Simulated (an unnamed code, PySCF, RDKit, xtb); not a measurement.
# Which structure has the formula CHClFGe?, part 2 of 2

Only the formula CHClFGe is given (odd number of electrons). Aim: find the structure of lowest free energy at 298.15 K, then its properties.

xtb, the unnamed code and PySCF; isolated molecules.

## (11) c846 at CCSD(T)/def2-SVP

The input, input.yaml:

```yaml
crystal:
  periodic: [false, false, false]
  atoms:
    - {symbol: C, position_ang: [0.125009, -0.809274, 0.150523]}
    - {symbol: Cl, position_ang: [-0.200433, -1.712339, -1.257910]}
    - {symbol: F, position_ang: [0.239481, 1.244449, 1.917388]}
    - {symbol: Ge, position_ang: [-0.416978, 1.075040, 0.286486]}
    - {symbol: H, position_ang: [0.647391, -1.387346, 0.926244]}
basis:
  gaussian:
    orbitals: def2-SVP
magnetization:
  spin_polarized: true
  initial_magnetization: 1
correlation:
  method: ccsd_t
  frozen_orbitals: {Ge: 9, C: 1, F: 1, Cl: 5, H: 0}
scf:
  omitted_lower_state_checks: [cluster_reference]
```

The run is started by

```bash
$ dft run input.yaml --threads 1 --pin off --max-ram 2610MiB --events-out events.jsonl --progress --plain --runs-dir runs
```

Log, cut to the lines that bear on the results:

```text
Warning: RAYON_NUM_THREADS=1 ignored (pool sized by the plan → 1); use --threads N
Functional definition: HF
  name "HF"
[...]
802 factors; integrals over basis functions are off by at most 8.6e-4 eV
[...]
mean field -72714.55983476 eV, -2672.2107862284 hartree, gradient 3.7e-6 eV, S^2 0.764495; 2 other end points of the search recorded, 0 dependent functions left out
16 core orbitals not correlated: weight in the atoms' cores, before any rotation towards them, 1.000 or more for the frozen orbitals, at most 0.000 for the correlated occupied ones
reference -72714.55983476 eV, -2672.2107862284 hartree; 17, 16 occupied and 50, 51 virtual orbitals, 802 factors
second order -17.32572942 eV of doubles, -0.00000000 eV of singles
cycle   1  -17.37572176 eV  change   -5.0e-2 eV  update   1.2e-1
[...]
cycle  11  -18.01150256 eV  change    3.7e-6 eV  update   3.1e-5
perturbative correction -0.48363560 eV, -0.0177732806 hartree
Total energy: -72733.05497291 eV, -2672.8904700193 hartree
Checks for a lower state left out: cluster_reference
```

Wall time 25 s (1 thread of Arm Neoverse V1, shared host).

## (12) Free energies and the winner

Energies in kcal/mol from c846; G adds the thermal terms to the CCSD(T)/def2-SVP + MP2/def2-TZVPP - MP2/def2-SVP energy. The columns left of the relaxed level are at the tight-binding geometries.

| label | SMILES | spin | GFN2-xTB | HF/STO-3G | r2SCAN-D4/def2-SVP | PBE0-D3(BJ)/def2-SVP | HF/def2-SVP | MP2/def2-SVP | CCSD(T)/def2-SVP + MP2/def2-TZVPP - MP2/def2-SVP | G | share at equilibrium | T1 |
| --- | --- | --- | --- | --- | --- | --- | --- | --- | --- | --- | --- | --- |
| c846 | [F][Ge][CH]Cl | doublet | 0.0 | 0.0 | 0.0 | 0.0 | 0.0 | 0.0 | 0.0 | 0.0 | 84.7 % | 0.018 |
| c552a | [F][Ge][CH][Cl] ‡ | doublet | 1.1 | 0.3 | 0.8 | 1.0 | 1.8 | 1.0 | 0.8 | 1.0 | 15.3 % | 0.018 |
| c482a | [F][CH][Ge][Cl] ‡ | doublet | 6.7 | -36.9 | -0.6 | -1.2 | -0.9 | 4.3 | 4.5 | 5.1 | < 0.1 % | 0.018 |
| c955 | F[CH][Ge][Cl] | doublet | 8.3 | -35.7 | 0.7 | 0.3 | 1.2 | 5.8 | 5.7 | 6.4 | < 0.1 % | 0.018 |

‡ marks the bonded skeleton alone, with all bonds drawn single: no Lewis structure was assigned that passes a check against the bond lengths.

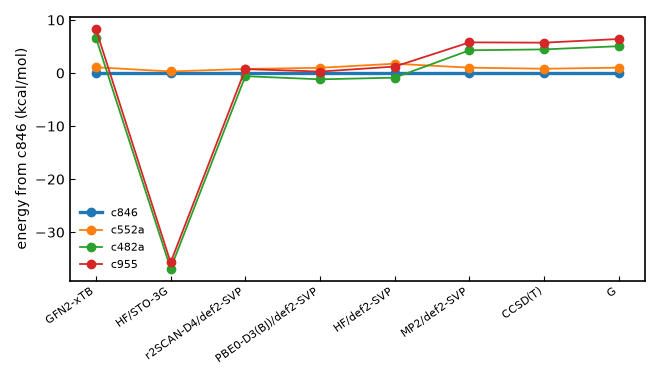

The finalists at each level, measured from c846.

Lowest found: c846, `[F][Ge][CH]Cl`, a doublet of point group Cs. Bond lengths: C1–Cl2 1.704 Å, C1–Ge4 1.965 Å, F3–Ge4 1.766 Å, C1–H5 1.099 Å. Angles: Cl2–C1–Ge4 120.8°, C1–Ge4–F3 93.1°, Cl2–C1–H5 113.3°, Ge4–C1–H5 125.9°.

```xyz
5

C     0.1250   -0.8093    0.1505
Cl   -0.2004   -1.7123   -1.2579
F     0.2395    1.2444    1.9174
Ge   -0.4170    1.0750    0.2865
H     0.6474   -1.3873    0.9262
```

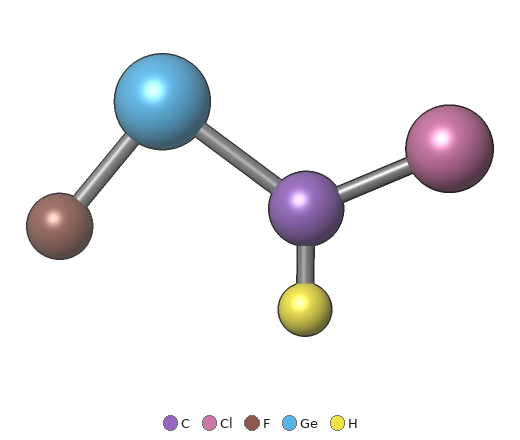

The lowest structure found, seen from a chosen angle (carbon purple, chlorine pink, fluorine brown, germanium blue, hydrogen yellow).

## (13) Density, orbitals and dipole (PBE0/def2-TZVPD)

input.yaml: that of step 11 with these lines changed.

```diff
@@ -10,3 +10,3 @@
   gaussian:
-    orbitals: def2-SVP
+    orbitals: def2-TZVPD
 magnetization:
@@ -14,6 +14,6 @@
   initial_magnetization: 1
-correlation:
-  method: ccsd_t
-  frozen_orbitals: {Ge: 9, C: 1, F: 1, Cl: 5, H: 0}
-scf:
-  omitted_lower_state_checks: [cluster_reference]
+hamiltonian:
+  xc: {name: PBE0}
+output:
+  forces: true
+  orbitals: {seedname: orbitals}
```

The run is started by

```bash
$ dft run input.yaml --threads 1 --pin off --max-ram 2610MiB --events-out events.jsonl --progress --plain --runs-dir runs
```

Log, cut to the lines that bear on the results:

```text
Warning: RAYON_NUM_THREADS=1 ignored (pool sized by the plan → 1); use --threads N
[... 2 set-up lines as earlier in the session ...]
[...]
1156 factors; their error is unknown
[...]
mean field -72797.19930269 eV, -2675.2477306599 hartree, gradient 5.9e-5 eV, S^2 0.755872; 2 other end points of the search recorded, 0 dependent functions left out
[...]
reference -72797.19934717 eV, -2675.2477322944 hartree; 33, 32 occupied and 153, 154 virtual orbitals, 1156 factors
Total energy: -72797.19934717 eV, -2675.2477322944 hartree
Atom 0 at     0.125009    -0.809274     0.150523 Å, force     0.104407    -0.215658     0.081716 eV/Å
Atom 1 at    -0.200433    -1.712339    -1.257910 Å, force     0.051574     0.094258     0.187423 eV/Å
Atom 2 at     0.239481     1.244449     1.917388 Å, force     0.012181     0.009925     0.035236 eV/Å
Atom 3 at    -0.416978     1.075040     0.286486 Å, force    -0.000420    -0.043147    -0.032571 eV/Å
Atom 4 at     0.647391    -1.387346     0.926244 Å, force    -0.167742     0.154622    -0.271804 eV/Å
Dipole moment:    -0.053582    -0.144445    -0.228777 e Å
```

Wall time 19 s (1 thread of Arm Neoverse V1, shared host); peak memory 0.58 GiB.

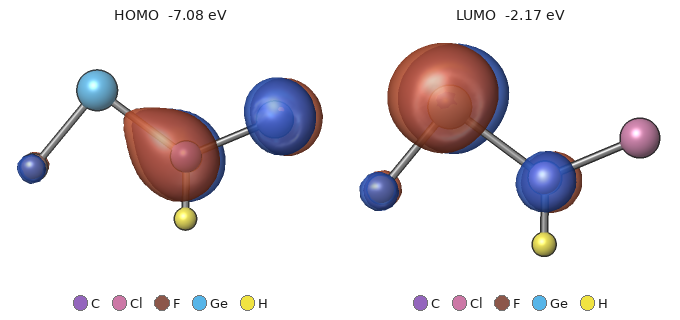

Frontier orbitals of this run (spin up), surfaces at ±0.2 Å^-3/2.

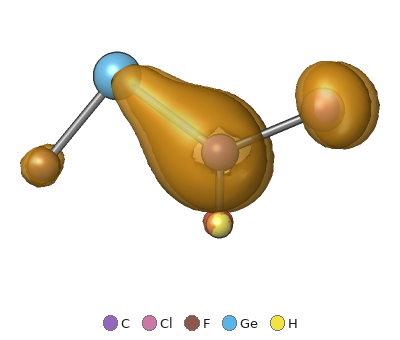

Spin density, surfaces at ±0.03 e/Å³.

## (14) Frequencies after a tight-binding relaxation (GFN2-xTB)

The input, start.xyz:

```xyz
5
c846
C      0.125009    -0.809274     0.150523
Cl    -0.200433    -1.712339    -1.257910
F      0.239481     1.244449     1.917388
Ge    -0.416978     1.075040     0.286486
H      0.647391    -1.387346     0.926244
```

The run is started by

```bash
$ xtb start.xyz --gfn 2 --ohess tight --uhf 1
```

Log, cut to the lines that bear on the results:

```text
* xtb version 6.7.1
[...]
          :  # basis functions                  29          :
[...]
          :  # electrons                        23          :
[...]
          :  Hamiltonian                  GFN2-xTB          :
[...]
          :  net charge                          0          :
          :  unpaired electrons                  1          :
[...]
   *** convergence criteria satisfied after 18 iterations ***
[...]
   *** GEOMETRY OPTIMIZATION CONVERGED AFTER 7 ITERATIONS ***
[...]
   *** convergence criteria satisfied after 3 iterations ***
[...]
         ::                     SUMMARY                     ::
         :::::::::::::::::::::::::::::::::::::::::::::::::::::
         :: total energy             -13.862056893043 Eh    ::
         :: gradient norm              0.000114975135 Eh/a0 ::
         :: HOMO-LUMO gap              2.670180650388 eV    ::
         ::.................................................::
         :: SCC energy               -13.894568207557 Eh    ::
         :: -> isotropic ES           -0.000264482654 Eh    ::
         :: -> anisotropic ES          0.001174244886 Eh    ::
         :: -> anisotropic XC          0.001121587371 Eh    ::
         :: -> dispersion             -0.003036261286 Eh    ::
         :: repulsion energy           0.032511314514 Eh    ::
         :: add. restraining           0.000000000000 Eh    ::
         :: total charge              -0.000000000000 e     ::
         :::::::::::::::::::::::::::::::::::::::::::::::::::::
[...]
        12        1.0000           -0.3552845              -9.6678 (HOMO)
        13                         -0.2571577              -6.9976 (LUMO)
[...]
     #   Z          covCN         q      C6AA      α(0)
     1   6          2.702    -0.076    29.863     8.944
     2  17          0.932    -0.064   101.135    15.385
     3   9          0.710    -0.311    12.458     4.168
     4  32          1.634     0.364   247.970    32.947
     5   1          0.925     0.086     1.916     2.165
[...]
          | TOTAL ENERGY              -13.862056893052 Eh   |
          | TOTAL ENTHALPY            -13.840187693424 Eh   |
          | TOTAL FREE ENERGY         -13.878049938140 Eh   |
          | GRADIENT NORM               0.000115180990 Eh/α |
[...]
```

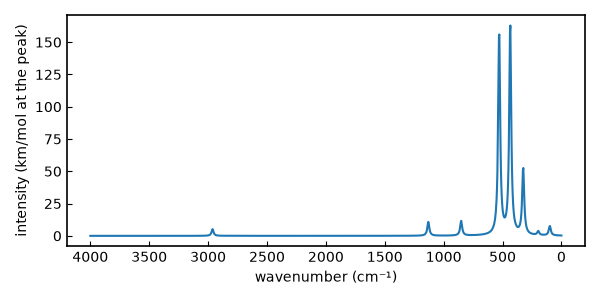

Harmonic infrared spectrum, unscaled, lines broadened by 10 cm⁻¹.

## (15) Electronic excitations (TD-PBE0/def2-SVPD)

The input, run.py:

```python
# [F][Ge][CH]Cl
from pyscf import gto, dft, tdscf

molecule = gto.M(
    atom=[
    ('C', (0.125009, -0.809274, 0.150523)),
    ('Cl', (-0.200433, -1.712339, -1.257910)),
    ('F', (0.239481, 1.244449, 1.917388)),
    ('Ge', (-0.416978, 1.075040, 0.286486)),
    ('H', (0.647391, -1.387346, 0.926244)),
],
    max_memory=1860,
    basis='def2-svpd',
    verbose=3,
    spin=1,
    charge=0,
)

mf = dft.UKS(molecule, xc='pbe0')
mf = mf.density_fit(auxbasis='def2-universal-jkfit')
mf.grids.level = 2
mf.max_cycle = 100
mf.kernel()
if not mf.converged:
    mf = mf.newton().run(mf.mo_coeff, mf.mo_occ)

energy = mf.e_tot
print(f'total energy: {energy:.8f} hartree')

td = mf.TDA()
td.nstates = 5
td.kernel()
td.analyze()
roots = td.e * 27.211386
osc = td.oscillator_strength()
print('state   eV      nm      f')
for i, (w, f) in enumerate(zip(roots, osc), 1):
    print('%3d %9.4f %8.1f %9.5f' % (i, w, 1239.842 / w, f))
```

The run is started by

```bash
$ OMP_NUM_THREADS=1 python run.py
```

Log:

```text
WARN: HOMO -0.203353880188852 >= LUMO -0.203353880188851

converged SCF energy = -2674.67374948438  <S^2> = 0.75554382  2S+1 = 2.0055362
total energy: -2674.67374948 hartree
Excitation energies (eV)
[1.76793797 3.27306489 3.78530018 4.21589678 4.78521802]

** Excitation energies and oscillator strengths **
state   eV      nm      f
  1    1.7679    701.3   0.00161
  2    3.2731    378.8   0.00276
  3    3.7853    327.5   0.08314
  4    4.2159    294.1   0.00839
  5    4.7852    259.1   0.04522
```

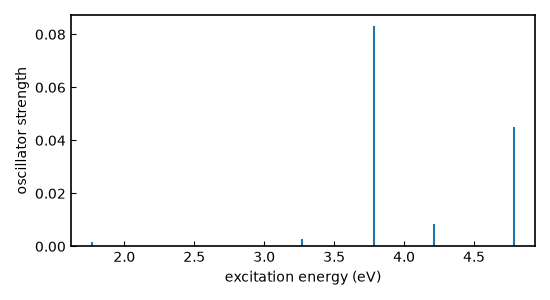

Vertical excitations as sticks.

The roots found:

| excited state | energy (eV) | strength |
| --- | --- | --- |
| 1 | 1.768 | 0.0016 |
| 2 | 3.273 | 0.0028 |
| 3 | 3.785 | 0.0831 |
| 4 | 4.216 | 0.0084 |
| 5 | 4.785 | 0.0452 |

## (16) The cation at the same geometry (PBE0/def2-TZVPD)

input.yaml: that of step 13 with these lines changed.

```diff
@@ -11,9 +11,4 @@
     orbitals: def2-TZVPD
-magnetization:
-  spin_polarized: true
-  initial_magnetization: 1
+total_charge: 1
 hamiltonian:
-  xc: {name: PBE0}
-output:
-  forces: true
-  orbitals: {seedname: orbitals}
+  xc: pbe0
```

The run is started by

```bash
$ dft run input.yaml --threads 1 --pin off --max-ram 2610MiB --events-out events.jsonl --progress --plain --runs-dir runs
```

Log:

```text
Warning: RAYON_NUM_THREADS=1 ignored (pool sized by the plan → 1); use --threads N
[... 2 set-up lines as earlier in the session ...]
  parameter a = 0.25
  parameter kappa = 0.804
  parameter beta = 0.06672455060314922
  exchange = (1 - a)*pbe_x(kappa = kappa, mu = beta*pi^2/3) + a*exact_x
  correlation = pbe_c(beta = beta)
1156 factors; their error is unknown
mean field evaluation 1: about -72776.0645 eV, gradient 8.2e1 eV
mean field evaluation 2: about -72611.4119 eV, gradient 2.5e2 eV
mean field evaluation 4: about -72784.2429 eV, gradient 3.8e1 eV
mean field evaluation 8: about -72787.6908 eV, gradient 1.7e-1 eV
mean field evaluation 16: about -72787.9492 eV, gradient 4.6e-4 eV
mean field -72787.94918606 eV, -2674.9077951436 hartree, gradient 6.1e-5 eV, S^2 0.000000; 0 other end points of the search recorded, 0 dependent functions left out
reference -72787.94922302 eV, -2674.9077965021 hartree; 32, 32 occupied and 154, 154 virtual orbitals, 1156 factors
Total energy: -72787.94922302 eV, -2674.9077965021 hartree
```

Wall time 6.9 s (1 thread of Arm Neoverse V1, shared host).

Difference from the parent: 9.25 eV. Only this spin of the product was run; a higher spin can lie lower.

## (17) The anion at the same geometry (PBE0/def2-TZVPD)

input.yaml: that of step 16 with these lines changed.

```diff
@@ -1 +1,3 @@
+basis:
+  gaussian: {orbitals: def2-TZVPD}
 crystal:
@@ -8,7 +10,4 @@
     - {symbol: H, position_ang: [0.647391, -1.387346, 0.926244]}
-basis:
-  gaussian:
-    orbitals: def2-TZVPD
-total_charge: 1
-hamiltonian:
-  xc: pbe0
+total_charge: -1
+hamiltonian: {xc: pbe0}
+scf: {lower_state_search: "off"}
```

The run is started by

```bash
$ dft run input.yaml --threads 1 --pin off --max-ram 2610MiB --events-out events.jsonl --progress --plain --runs-dir runs
```

Log, cut to the lines that bear on the results:

```text
Warning: RAYON_NUM_THREADS=1 ignored (pool sized by the plan → 1); use --threads N
[... 2 set-up lines as earlier in the session ...]
[...]
1156 factors; their error is unknown
[...]
mean field -72799.07025536 eV, -2675.3164869023 hartree, gradient 5.4e-6 eV, S^2 0.000000; 0 other end points of the search recorded, 0 dependent functions left out
reference -72799.07029495 eV, -2675.3164883573 hartree; 33, 33 occupied and 153, 153 virtual orbitals, 1156 factors
Total energy: -72799.07029495 eV, -2675.3164883573 hartree
Checks for a lower state left out: stability, starts, cluster_reference, orbital_swaps, neighbouring_geometries, increment
```

It took 5.4 s on 1 thread of Arm Neoverse V1, shared host.

Parent less the species with the added electron: 1.87 eV.

## (18) The quartet at the same geometry (PBE0/def2-TZVPD)

input.yaml: that of step 17 with these lines changed.

```diff
@@ -1,3 +1 @@
-basis:
-  gaussian: {orbitals: def2-TZVPD}
 crystal:
@@ -10,4 +8,9 @@
     - {symbol: H, position_ang: [0.647391, -1.387346, 0.926244]}
-total_charge: -1
-hamiltonian: {xc: pbe0}
-scf: {lower_state_search: "off"}
+basis:
+  gaussian:
+    orbitals: def2-TZVPD
+magnetization:
+  spin_polarized: true
+  initial_magnetization: 3
+hamiltonian:
+  xc: pbe0
```

The run is started by

```bash
$ dft run input.yaml --threads 1 --pin off --max-ram 2610MiB --events-out events.jsonl --progress --plain --runs-dir runs
```

Log, cut to the lines that bear on the results:

```text
Warning: RAYON_NUM_THREADS=1 ignored (pool sized by the plan → 1); use --threads N
[... 7 set-up lines as earlier in the session ...]
1156 factors; their error is unknown
mean field evaluation 1: about -72788.5989 eV, gradient 3.6e1 eV
mean field evaluation 2: about -72774.2098 eV, gradient 7.2e1 eV
mean field evaluation 4: about -72793.9242 eV, gradient 5.5e0 eV
mean field evaluation 8: about -72794.0648 eV, gradient 2.0e-1 eV
mean field evaluation 16: about -72794.3318 eV, gradient 2.2e-4 eV
mean field -72794.33175972 eV, -2675.1423503994 hartree, gradient 3.1e-5 eV, S^2 3.760765; 0 other end points of the search recorded, 0 dependent functions left out
reference -72794.33180590 eV, -2675.1423520966 hartree; 34, 31 occupied and 152, 155 virtual orbitals, 1156 factors
Total energy: -72794.33180590 eV, -2675.1423520966 hartree
```

Run time: 14 s. Hardware: 1 thread of Arm Neoverse V1, shared host; peak memory 0.57 GiB.

It lies 2.87 eV above the doublet.

## (19) Stability of the SCF solution (PBE0/def2-SVP)

The input, input.py:

```python
from pyscf import gto, dft

system = gto.M(
    atom=[
    ('C', (0.125009, -0.809274, 0.150523)),
    ('Cl', (-0.200433, -1.712339, -1.257910)),
    ('F', (0.239481, 1.244449, 1.917388)),
    ('Ge', (-0.416978, 1.075040, 0.286486)),
    ('H', (0.647391, -1.387346, 0.926244)),
],
    basis='def2-svp',
    verbose=3,
    max_memory=1860,
    spin=1,
    charge=0,
)

mf = dft.UKS(system)
mf.xc = 'pbe0'
mf = mf.density_fit(auxbasis='def2-universal-jkfit')
mf.grids.level = 3
mf.max_cycle = 100
mf.kernel()
if not mf.converged:
    mf = mf.newton().run(mf.mo_coeff, mf.mo_occ)

e_final = mf.e_tot
print('E = %.10f Eh' % e_final)
mo_i, mo_e, stable_i, stable_e = mf.stability(internal=True, external=True, return_status=True)
print('stable: internal', stable_i, 'external', stable_e)
```

The run is started by

```bash
$ OMP_NUM_THREADS=1 python input.py
```

Log:

```text
WARN: HOMO -0.202398706919601 >= LUMO -0.202398706919601

converged SCF energy = -2674.65206979457  <S^2> = 0.75491148  2S+1 = 2.0049055
E = -2674.6520697946 Eh
<class 'pyscf.df.df_jk.DFUKS'> wavefunction is stable in the internal stability analysis
<class 'pyscf.df.df_jk.DFUKS'> wavefunction is stable in the real -> complex stability analysis
<class 'pyscf.df.df_jk.DFUKS'> wavefunction has an UHF/UKS -> GHF/GKS instability
stable: internal True external False
```

The stability test raises a flag; for an open shell a flag towards a general spinor solution can be the free rotation of the spin.

## (20) What came out

This closing draws on all 2 parts.

| quantity | value |
| --- | --- |
| lowest structure found | [F][Ge][CH]Cl, doublet, Cs |
| next finalist | [F][Ge][CH][Cl] ‡, doublet, 1.0 kcal/mol higher in G |
| share at equilibrium, among the finalists | 84.7 % |
| funnel | 16 starts, 12 minima at GFN2-xTB, 4 screening runs, 4 relaxed, 4 ranked |
| harmonic wavenumbers, lowest and highest (PBE0-D3(BJ)/def2-SVP) | 119 and 3169 cm⁻¹ |
| rotational constants, same geometry | 0.4215, 0.0525, 0.04668 cm⁻¹ |
| dipole moment (PBE0/def2-TZVPD) | 1.32 D |
| HOMO energy (highest over α and β) (PBE0/def2-TZVPD) | -7.08 eV |
| LUMO energy (lowest over α and β) (PBE0/def2-TZVPD) | -3.71 eV |
| lowest excitation (TD-PBE0/def2-SVPD) | 1.77 eV (f = 0.002) |
| strongest of the states computed, same level | 3.79 eV (f = 0.083) |
| vertical ionisation energy (to the singlet cation) | 9.25 eV |
| vertical electron affinity | 1.87 eV |
| vertical quartet less doublet | +2.87 eV |

What this shows: The lowest structure found is `[F][Ge][CH]Cl`. The next finalist is drawn with the same bonds. At 1.0 kcal/mol the two aren't resolved. GFN2-xTB and MP2/def2-SVP already put its bonding pattern lowest among the structures in one piece; HF/STO-3G, r2SCAN-D4/def2-SVP, PBE0-D3(BJ)/def2-SVP and HF/def2-SVP favour the doublet [F][CH][Ge][Cl] ‡. The stability test raises a flag; for an open shell a flag towards a general spinor solution can be the free rotation of the spin. The search is not exhaustive (a finite list of starts, one conformer a finalist), so a lower isomer can't be ruled out.

‡ marks the bonded skeleton alone, with all bonds drawn single: no Lewis structure was assigned that passes a check against the bond lengths.
